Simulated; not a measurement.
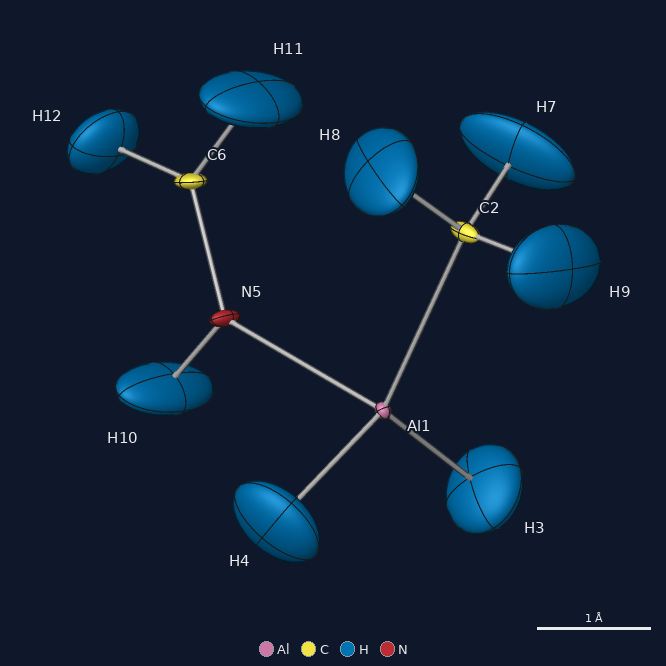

Displacement ellipsoids at the 50 % level, enlarged 1.5 times, from the internal vibrations of the free molecule (harmonic, no overall translation or rotation; no half-axis is drawn under 0.075 Å). Vibrations computed with RKS PBE0-D4/def2-TZVP. Temperature: 100 K.

### Which atom has the largest mean-square displacement?

H9, with U_eq = 0.0324 Å².

### Does H10 move more along its bond or across it?

Across it: the root-mean-square amplitude is 0.080 Å along the bond and up to 0.253 Å across, since bending and torsion are softer than stretching.

Give the displacement parameters, one line for each set of equivalent atoms.

| atom | U_eq (Å²) | rms amplitudes (Å) |
| --- | --- | --- |
| Al1 | 0.00091 | 0.024, 0.029, 0.036 |
| C2 | 0.0027 | 0.037, 0.038, 0.073 |
| H3, H4 | 0.0261 | 0.098, 0.170, 0.199 |
| N5 | 0.0029 | 0.032, 0.046, 0.075 |
| C6 | 0.0031 | 0.030, 0.061, 0.069 |
| H7, H8 | 0.0316 | 0.082, 0.163, 0.248 |
| H9 | 0.0324 | 0.098, 0.163, 0.247 |
| H10 | 0.0287 | 0.078, 0.127, 0.253 |
| H11 | 0.0319 | 0.082, 0.158, 0.253 |
| H12 | 0.0197 | 0.088, 0.145, 0.173 |

Cost: the PBE0-D4/def2-TZVP vibrational analysis behind this (12 atoms in its input) needed 95 s on 4 threads of Arm Neoverse V2. Command: `dft run in.yaml --threads 4 --pin off --events-out ev --progress --plain --max-ram 9574MiB`. The host was shared, so the time is rough. The program was a development build.
